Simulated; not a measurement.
**Geometry relaxation, with input and output: SiH$_{2}$O**

- system: SiH$_{2}$O
- method: r2SCAN/def2-SVP, RKS

Figures and captions count atoms from 1; the log counts them from 0 in places.

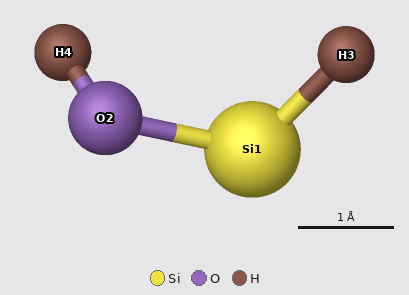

**Figure 1.** The input geometry (ball-and-stick view, seen at a tilt; atoms are numbered from 1 in the order of the input). Bond lengths as drawn: H–O 0.96 Å, H–Si 1.50 Å and O–Si 1.65 Å.

## Summary

```csv
quantity,value
outcome,converged
total energy,−365.675712 hartree
basis functions,42
largest force,0.001 eV/Å
SCF solution under orbital rotations,stable
dipole moment,1.80 D
hardware,"1 thread of Arm Neoverse V2, 24 GiB of memory available, shared host"
wall time,9.9 s
peak memory,0.1 GiB
```

## Input file
```yaml
crystal:
  periodic: [false, false, false]
  atoms:
    - symbol: Si
      position_ang: [0.293100, 0.159000, 0.781300]
    - symbol: O
      position_ang: [1.622900, -0.672400, 0.270300]
    - symbol: H
      position_ang: [-0.599100, -0.661900, 1.664700]
    - symbol: H
      position_ang: [1.480900, -1.282400, -0.459000]
basis:
  gaussian:
    orbitals: def2-SVP
hamiltonian:
  xc: r2scan
relax: {}
```

Run as:
```bash
dft run job.yaml --threads 1 --pin off --max-ram 3480MiB --events-out events.jsonl --progress --plain --runs-dir runs
```

## The program's output
```
The last accepted step is kept in runs//last_step.txt (removed where the run ends without a failure and the disk answers)
Functional definition: r2SCAN
  name "r2SCAN"
  parameter k0 = 0.174
  parameter k1 = 0.065
  parameter a1 = 4.9479
  exchange = r2scan_x(k0 = k0, k1 = k1, a1 = a1)
  correlation = r2scan_c
455 factors; their error is unknown
mean field evaluation 1: about -9945.5417 eV, gradient 5.0e1 eV
mean field evaluation 2: about -9908.9250 eV, gradient 1.3e2 eV
mean field evaluation 4: about -9949.7744 eV, gradient 5.3e0 eV
mean field evaluation 8: about -9949.8725 eV, gradient 9.0e-2 eV
mean field -9949.87251856 eV, -365.6510707912 hartree, gradient 1.3e-5 eV, S^2 0.000000; 0 other end points of the search recorded, 0 dependent functions left out
the calculation of the forces begins
reference -9949.87252608 eV, -365.6510710675 hartree; 12, 12 occupied and 30, 30 virtual orbitals, 455 factors
relax step   1: F+E_penalty+E_count = -9949.87251856 eV  Δ(F+E_penalty+E_count) = +0.000e0 eV  max|allowed force component| = 2.408e0 eV/Å  Δτ_max = 0.0000 Å  (25 SCF iters, accepted)
these checks for a lower state are left out or cut short: starts, cluster_reference, orbital_swaps, neighbouring_geometries, increment
455 factors; their error is unknown
mean field evaluation 16: about -9949.9165 eV, gradient 9.2e0 eV
mean field -9950.17108964 eV, -365.6620430761 hartree, gradient 7.0e-6 eV, S^2 0.000000; 0 other end points of the search recorded, 0 dependent functions left out
the calculation of the forces begins
reference -9950.17109712 eV, -365.6620433510 hartree; 12, 12 occupied and 30, 30 virtual orbitals, 455 factors
relax step   2: F+E_penalty+E_count = -9950.17108964 eV  Δ(F+E_penalty+E_count) = -2.986e-1 eV  max|allowed force component| = 1.201e0 eV/Å  Δτ_max = 0.1945 Å  (33 SCF iters, accepted)
these checks for a lower state are left out or cut short: starts, cluster_reference, orbital_swaps, neighbouring_geometries, increment
455 factors; their error is unknown
mean field -9950.26489235 eV, -365.6654902620 hartree, gradient 8.9e-6 eV, S^2 0.000000; 0 other end points of the search recorded, 0 dependent functions left out
the calculation of the forces begins
reference -9950.26489983 eV, -365.6654905369 hartree; 12, 12 occupied and 30, 30 virtual orbitals, 455 factors
relax step   3: F+E_penalty+E_count = -9950.26489235 eV  Δ(F+E_penalty+E_count) = -9.380e-2 eV  max|allowed force component| = 2.681e0 eV/Å  Δτ_max = 0.1958 Å  (32 SCF iters, accepted)
these checks for a lower state are left out or cut short: starts, cluster_reference, orbital_swaps, neighbouring_geometries, increment
455 factors; their error is unknown
mean field evaluation 32: about -9949.6669 eV, gradient 1.4e1 eV
mean field -9950.34921105 eV, -365.6685889172 hartree, gradient 5.0e-6 eV, S^2 0.000000; 0 other end points of the search recorded, 0 dependent functions left out
the calculation of the forces begins
reference -9950.34921856 eV, -365.6685891932 hartree; 12, 12 occupied and 30, 30 virtual orbitals, 455 factors
relax step   4: F+E_penalty+E_count = -9950.34921105 eV  Δ(F+E_penalty+E_count) = -8.432e-2 eV  max|allowed force component| = 3.127e0 eV/Å  Δτ_max = 0.1954 Å  (32 SCF iters, accepted)
these checks for a lower state are left out or cut short: starts, cluster_reference, orbital_swaps, neighbouring_geometries, increment
455 factors; their error is unknown
mean field -9950.54055779 eV, -365.6756207802 hartree, gradient 1.0e-5 eV, S^2 0.000000; 0 other end points of the search recorded, 0 dependent functions left out
the calculation of the forces begins
reference -9950.54056529 eV, -365.6756210557 hartree; 12, 12 occupied and 30, 30 virtual orbitals, 455 factors
relax step   5: F+E_penalty+E_count = -9950.54055779 eV  Δ(F+E_penalty+E_count) = -1.913e-1 eV  max|allowed force component| = 2.043e-1 eV/Å  Δτ_max = 0.0697 Å  (28 SCF iters, accepted)
these checks for a lower state are left out or cut short: starts, cluster_reference, orbital_swaps, neighbouring_geometries, increment
455 factors; their error is unknown
mean field -9950.54229566 eV, -365.6756846456 hartree, gradient 4.4e-6 eV, S^2 0.000000; 0 other end points of the search recorded, 0 dependent functions left out
the calculation of the forces begins
reference -9950.54230316 eV, -365.6756849214 hartree; 12, 12 occupied and 30, 30 virtual orbitals, 455 factors
relax step   6: F+E_penalty+E_count = -9950.54229566 eV  Δ(F+E_penalty+E_count) = -1.738e-3 eV  max|allowed force component| = 7.759e-2 eV/Å  Δτ_max = 0.0072 Å  (28 SCF iters, accepted)
these checks for a lower state are left out or cut short: starts, cluster_reference, orbital_swaps, neighbouring_geometries, increment
455 factors; their error is unknown
mean field -9950.54278023 eV, -365.6757024534 hartree, gradient 4.7e-6 eV, S^2 0.000000; 0 other end points of the search recorded, 0 dependent functions left out
the calculation of the forces begins
reference -9950.54278775 eV, -365.6757027296 hartree; 12, 12 occupied and 30, 30 virtual orbitals, 455 factors
relax step   7: F+E_penalty+E_count = -9950.54278023 eV  Δ(F+E_penalty+E_count) = -4.846e-4 eV  max|allowed force component| = 3.349e-2 eV/Å  Δτ_max = 0.0070 Å  (28 SCF iters, accepted)
these checks for a lower state are left out or cut short: starts, cluster_reference, orbital_swaps, neighbouring_geometries, increment
455 factors; their error is unknown
mean field evaluation 64: about -9950.5430 eV, gradient 1.5e-5 eV
mean field -9950.54300771 eV, -365.6757108131 hartree, gradient 4.7e-6 eV, S^2 0.000000; 0 other end points of the search recorded, 0 dependent functions left out
the calculation of the forces begins
reference -9950.54301524 eV, -365.6757110897 hartree; 12, 12 occupied and 30, 30 virtual orbitals, 455 factors
relax step   8: F+E_penalty+E_count = -9950.54300771 eV  Δ(F+E_penalty+E_count) = -2.275e-4 eV  max|allowed force component| = 2.120e-2 eV/Å  Δτ_max = 0.0095 Å  (28 SCF iters, accepted)
these checks for a lower state are left out or cut short: starts, cluster_reference, orbital_swaps, neighbouring_geometries, increment
455 factors; their error is unknown
mean field -9950.54304468 eV, -365.6757121716 hartree, gradient 8.5e-5 eV, S^2 0.000000; 0 other end points of the search recorded, 0 dependent functions left out
the calculation of the forces begins
reference -9950.54305221 eV, -365.6757124483 hartree; 12, 12 occupied and 30, 30 virtual orbitals, 455 factors
relax step   9: F+E_penalty+E_count = -9950.54304468 eV  Δ(F+E_penalty+E_count) = -3.697e-5 eV  max|allowed force component| = 7.241e-4 eV/Å  Δτ_max = 0.0024 Å  (18 SCF iters, accepted)
```

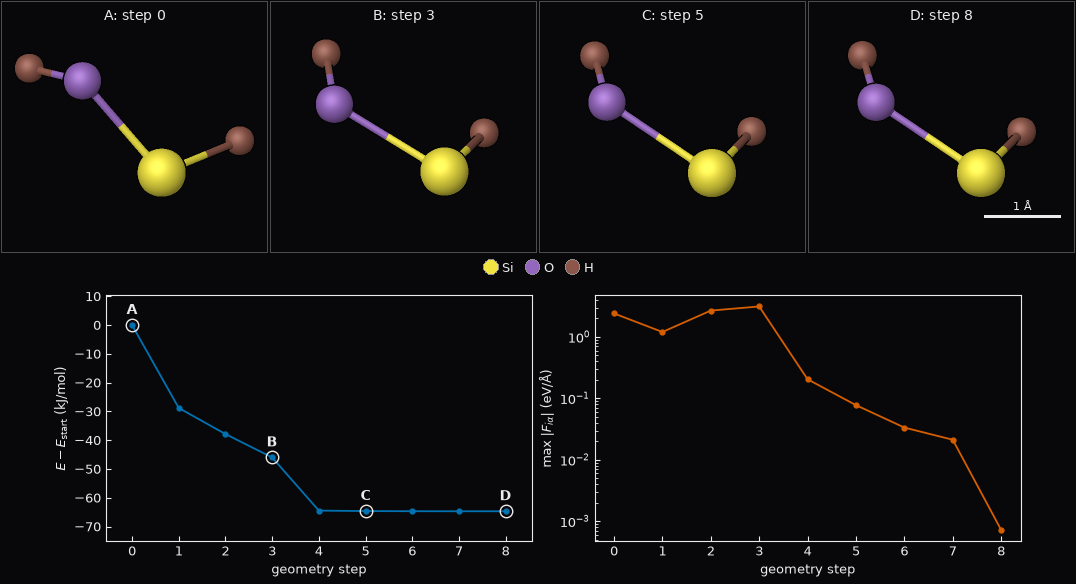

**Figure 2.** Frames of the relaxation (ball-and-stick view, seen at a tilt) above the curves, on which the letters mark them (the first geometry is step 0 here and step 1 in the log).

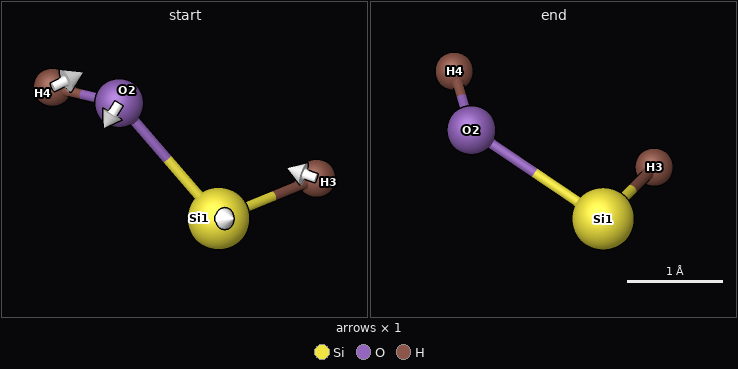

**Figure 3.** Before (left) and after (right) the relaxation, at one scale (ball-and-stick view, seen at a tilt). The white arrows give the displacements, at true length. The energy falls by 64.7 kJ/mol in 8 geometry steps. The largest force component goes from 2.4 to 0.00072 eV/Å. H4 moves most after the best rigid fit: 0.41 Å. Largest moves by element: H 0.41 Å, O 0.34 Å, Si 0.31 Å. Distances before and after: Si1–H3 1.500 → 1.558 Å, Si1–O2 1.649 → 1.673 Å, O2–H4 0.961 → 0.967 Å. Among the angles that change: O2–Si1–H3 112.7° → 97.6°, Si1–O2–H4 115.8° → 118.5°. (Atoms are counted from 1 in the order of the input.)

```
455 factors; their error is unknown
mean field -9950.54304468 eV, -365.6757121716 hartree, gradient 8.5e-5 eV, S^2 0.000000; 1 other end points of the search recorded, 0 dependent functions left out
the calculation of the forces begins
reference -9950.54305221 eV, -365.6757124483 hartree; 12, 12 occupied and 30, 30 virtual orbitals, 455 factors
Total energy: -9950.54305221 eV, -365.6757124483 hartree
Atom 0 at     0.425752     0.348609     0.971482 Å, force     0.000724     0.000512    -0.000591 eV/Å
Atom 1 at     1.498909    -0.504664     0.012489 Å, force    -0.000369    -0.000401     0.000443 eV/Å
Atom 2 at    -0.490522    -0.846070     1.370714 Å, force    -0.000471    -0.000649     0.000305 eV/Å
Atom 3 at     1.363661    -1.455575    -0.097386 Å, force     0.000116     0.000538    -0.000157 eV/Å
Dipole moment:    -0.059356    -0.367622    -0.037380 e Å
```

## Trajectory as extended XYZ (Å, eV, eV/Å), 9 frames, from step=1 to step=9
```
4
Properties=species:S:1:pos:R:3:forces:R:3 step=1 energy=-9949.87252
Si    0.2931    0.1590    0.7813   -0.1954   2.4082  -0.2159
O     1.6229   -0.6724    0.2703   -0.0034  -0.6112  -0.0256
H    -0.5991   -0.6619    1.6647   -0.1226  -1.2440   0.3644
H     1.4809   -1.2824   -0.4590    0.3213  -0.5530  -0.1228
4
Properties=species:S:1:pos:R:3:forces:R:3 step=2 energy=-9950.17109
Si    0.3276    0.3201    0.8010   -0.0979   0.0360   0.6809
O     1.5893   -0.6282    0.2643   -0.1591  -0.2987  -1.2014
H    -0.5073   -0.7902    1.5509   -0.0709   0.1176  -0.3248
H     1.3881   -1.3594   -0.3589    0.3280   0.1451   0.8454
4
Properties=species:S:1:pos:R:3:forces:R:3 step=3 energy=-9950.26489
Si    0.3793    0.3866    0.8876    0.0822  -0.8741   0.3996
O     1.6007   -0.5152    0.1438   -1.3677  -2.4225  -1.3741
H    -0.4894   -0.8703    1.4368    0.2242   0.6161  -0.4167
H     1.3072   -1.4588   -0.2109    1.0613   2.6805   1.3912
4
Properties=species:S:1:pos:R:3:forces:R:3 step=4 energy=-9950.34921
Si    0.4389    0.3503    0.9939    0.2209  -0.3583  -0.3528
O     1.5404   -0.4569   -0.0327   -1.3108  -3.0029   0.5773
H    -0.5276   -0.8608    1.3678    0.3975   0.2345  -0.1730
H     1.3461   -1.4903   -0.0717    0.6924   3.1268  -0.0515
4
Properties=species:S:1:pos:R:3:forces:R:3 step=5 energy=-9950.54056
Si    0.4265    0.3538    0.9705    0.1111  -0.1811  -0.1073
O     1.5104   -0.5036    0.0094   -0.2043   0.0886   0.1483
H    -0.4838   -0.8560    1.3638    0.0429   0.0812  -0.0202
H     1.3447   -1.4518   -0.0864    0.0504   0.0112  -0.0209
4
Properties=species:S:1:pos:R:3:forces:R:3 step=6 energy=-9950.54230
Si    0.4265    0.3509    0.9719    0.0662  -0.0463  -0.0576
O     1.5032   -0.5037    0.0102   -0.0776   0.0585   0.0684
H    -0.4817   -0.8520    1.3624   -0.0157   0.0084   0.0131
H     1.3497   -1.4529   -0.0871    0.0272  -0.0206  -0.0239
4
Properties=species:S:1:pos:R:3:forces:R:3 step=7 energy=-9950.54278
Si    0.4261    0.3487    0.9719    0.0335   0.0234  -0.0208
O     1.5004   -0.5037    0.0113   -0.0225   0.0060   0.0201
H    -0.4842   -0.8487    1.3651   -0.0288  -0.0231   0.0168
H     1.3555   -1.4540   -0.0909    0.0178  -0.0063  -0.0162
4
Properties=species:S:1:pos:R:3:forces:R:3 step=8 energy=-9950.54301
Si    0.4251    0.3498    0.9715    0.0169  -0.0212  -0.0139
O     1.4988   -0.5052    0.0135   -0.0040   0.0192   0.0028
H    -0.4885   -0.8466    1.3695   -0.0115   0.0015   0.0068
H     1.3624   -1.4558   -0.0973   -0.0014   0.0005   0.0043
4
Properties=species:S:1:pos:R:3:forces:R:3 step=9 energy=-9950.54305
Si    0.4258    0.3486    0.9715    0.0007   0.0005  -0.0006
O     1.4989   -0.5047    0.0125   -0.0004  -0.0004   0.0004
H    -0.4905   -0.8461    1.3707   -0.0005  -0.0006   0.0003
H     1.3637   -1.4556   -0.0974    0.0001   0.0005  -0.0002
```

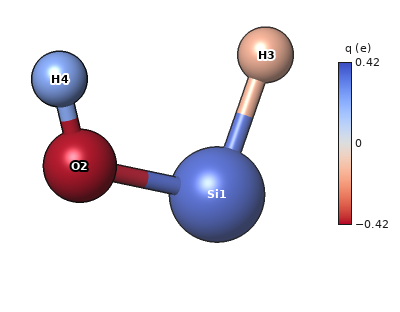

**Figure 4.** Mulliken charges, as the colour of each atom (ball-and-stick view, seen at a tilt; atoms are numbered from 1 in the order of the input). By element: Si +0.36, O −0.40 and H −0.17 to +0.21 e.
